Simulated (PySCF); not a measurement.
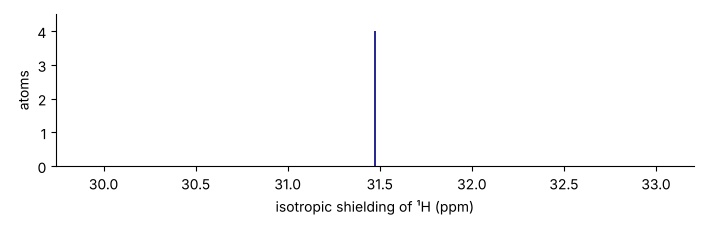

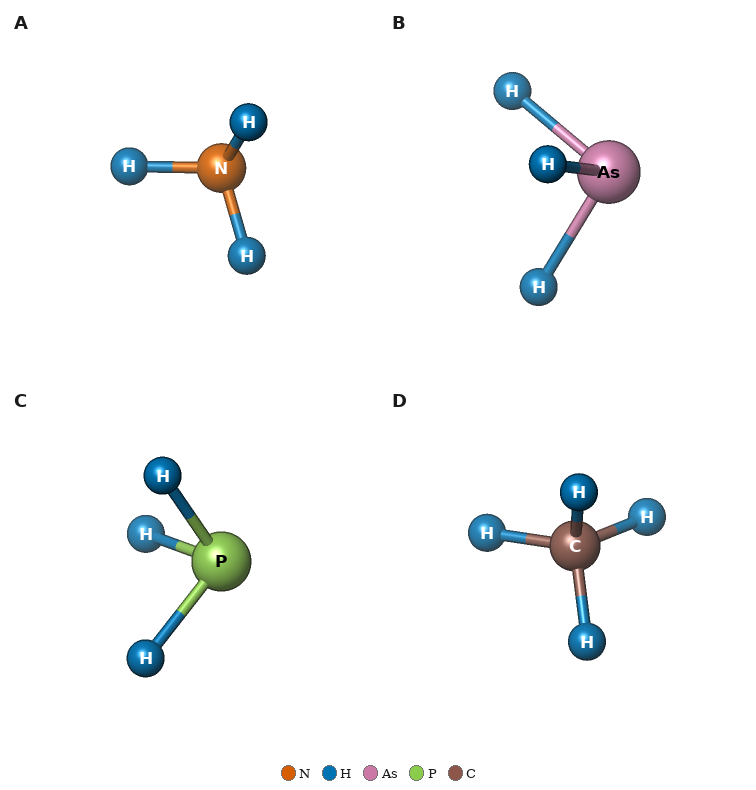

The sticks are computed shieldings of one of the molecules, for one fixed geometry (PBE0-D3(BJ)/def2-TZVP) with near-equal lines merged to their mean. Low shielding means a high chemical shift. Method: GIAO KT3/pcSseg-2 NMR shielding, non-relativistic, gas phase (PySCF 2.14.0).

Which molecule gives this pattern?

D, `C`. Its 4 H atoms give lines at 31.47 (4 atoms) ppm.

Time and hardware: 4 timed runs behind this (KT3/pcSseg-2 NMR shielding) needed 1.4 to 5.3 s of wall time each, on one thread of Intel Xeon at 2.3 GHz (where recorded). Some shared hosts.
